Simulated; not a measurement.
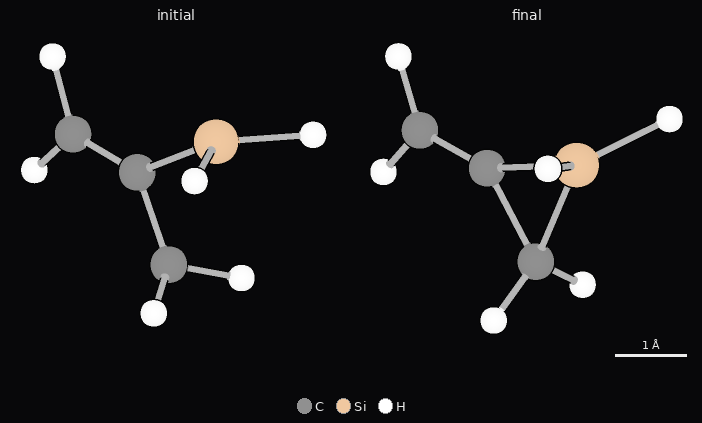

The structure of C₃H₆Si (coarse preliminary run) before (left) and after (right) a relaxation, at one scale.

Style: ball-and-stick. Shown from a free direction.

The start comes from a force field.

Computed with an electronic-structure code, RKS PBE-D4/def2-SVP.

Input
```yaml
crystal:
  periodic: [false, false, false]
  atoms:
    - {symbol: C, position_ang: [-1.536000, 0.314000, -0.599700]}
    - {symbol: C, position_ang: [-0.373900, 0.071500, -0.149400]}
    - {symbol: C, position_ang: [0.592200, -0.757800, -0.709500]}
    - {symbol: Si, position_ang: [0.634000, 0.524400, 1.216800]}
    - {symbol: H, position_ang: [-1.931900, -0.084100, -1.561400]}
    - {symbol: H, position_ang: [-2.266300, 1.040200, -0.092300]}
    - {symbol: H, position_ang: [1.521200, -0.286800, -1.136900]}
    - {symbol: H, position_ang: [0.846500, -1.697600, -0.223600]}
    - {symbol: H, position_ang: [0.839800, -0.534600, 2.257700]}
    - {symbol: H, position_ang: [1.757500, 1.359600, 1.001300]}
basis:
  gaussian: {orbitals: def2-SVP}
hamiltonian: {xc: pbe, dispersion: d4}
relax: {f_tol: 0.03, max_steps: 200}
```

Command:
```bash
dft run in.yaml --threads 2 --pin off --events-out ev --progress --plain --max-ram 4352MiB
```

> Describe what moved and what it gained.

Si4 moves most after the best rigid fit: 0.36 Å. Largest moves by element: Si 0.36 Å, C 0.33 Å, H 0.26 Å. Among the contacts that change: C3–Si4 2.314 → 1.899 Å, C2–C3 1.391 → 1.510 Å, C2–Si4 1.757 → 1.846 Å, Si4–H10 1.416 → 1.496 Å. New bonds form: C3–Si4 (2.31 → 1.90 Å). Bond angles that change, for instance: C3–C2–Si4 93.9° → 68.1°, C1–C2–Si4 138.7° → 153.8°, C1–C2–C3 127.4° → 138.1°. The energy falls by 149.9 kJ/mol in 7 accepted moves (8 points after the start). Largest force component: 6.4 eV/Å at the start, 0.026 eV/Å at the end. The line search rejected the trial step at point 4 of the run, counted from 0. The run took 12 s on 2 threads of Arm Neoverse V2 (shared host).
